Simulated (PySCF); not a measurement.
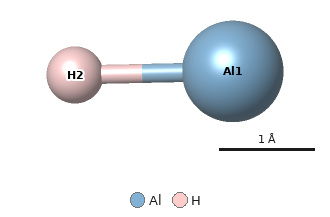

Figure 1. The structure (ball-and-stick view, seen at a tilt; atoms are numbered from 1 in the order of the input). Sticks mark near contacts.

## Run report: AlH, single-point calculation

- system: AlH
- method: RHF-based MP2, Al def2-TZVPD, H def2-TZVPD; non-relativistic Hamiltonian; density fitting (PySCF 2.14.0)

The geometry comes from this level: PBE0.

Input
```python
from pyscf import gto, scf, dft
mol = gto.M(atom='''
Al    -0.000000     0.000000    -0.059956
H      0.000000    -0.000000     1.605136''',
    basis={'Al': 'def2-TZVPD', 'H': 'def2-TZVPD'},
    charge=0, spin=0)
mf = scf.RHF(mol)
aux = {'Al': 'def2-universal-JKFIT', 'H': 'def2-universal-JKFIT'}
mf = mf.density_fit(auxbasis=aux)
mf.conv_tol = 1e-09
mf.diis_space = 10
mf.max_cycle = 60
mf.verbose = 4
mf.kernel()
```

The script is an equivalent of the set-up of the self-consistent field. The run itself was carried out by a driver, which started from the orbitals of the step before it where there was one and computed the further properties.

Machine: 4 threads of Arm Neoverse V1, 112 GiB of memory available, shared host.

Launch command:
```bash
OMP_NUM_THREADS=4 python axn.py task.json out
```

The program's output
```
init E= -242.452255857155
  HOMO = -0.284003924433332  LUMO = 0.0342088296510059  gap/eV = 8.65901
cycle= 1 E= -242.457561440787  delta_E= -0.00531  |g|= 0.0264  |ddm|= 0.134
  HOMO = -0.288056372813189  LUMO = 0.0307826759018869  gap/eV = 8.67605
cycle= 2 E= -242.457752207428  delta_E= -0.000191  |g|= 0.00492  |ddm|= 0.0338
  HOMO = -0.289044738788075  LUMO = 0.0300550746063303  gap/eV = 8.68315
cycle= 3 E= -242.45777008296  delta_E= -1.79e-05  |g|= 0.0011  |ddm|= 0.013
  HOMO = -0.289136365804554  LUMO = 0.0300125047129969  gap/eV = 8.68448
cycle= 4 E= -242.457771251945  delta_E= -1.17e-06  |g|= 0.000259  |ddm|= 0.00415
  HOMO = -0.289139993669954  LUMO = 0.0300123102944173  gap/eV = 8.68458
cycle= 5 E= -242.457771301804  delta_E= -4.99e-08  |g|= 5.54e-05  |ddm|= 0.00093
  HOMO = -0.289132872436968  LUMO = 0.0300145906944905  gap/eV = 8.68444
cycle= 6 E= -242.457771306607  delta_E= -4.8e-09  |g|= 8.87e-06  |ddm|= 0.00036
  HOMO = -0.289133417373334  LUMO = 0.0300133111633817  gap/eV = 8.68442
Extra cycle  E= -242.457771306699  delta_E= -9.16e-11  |g|= 3.66e-06  |ddm|= 3.86e-05
converged SCF energy = -242.457771306699
```

Results in brief

```csv
quantity,value
outcome,converged
total energy,−242.516516 hartree
SCF energy,−242.457771 hartree
HOMO,−7.87 eV
LUMO,0.82 eV
dipole moment,0.03 D
peak memory,0.33 GiB
```

Timing: the PySCF run behind this (2 atoms in its input) took 0.2 s on 4 threads of Arm Neoverse V1. The machine was shared with other jobs.
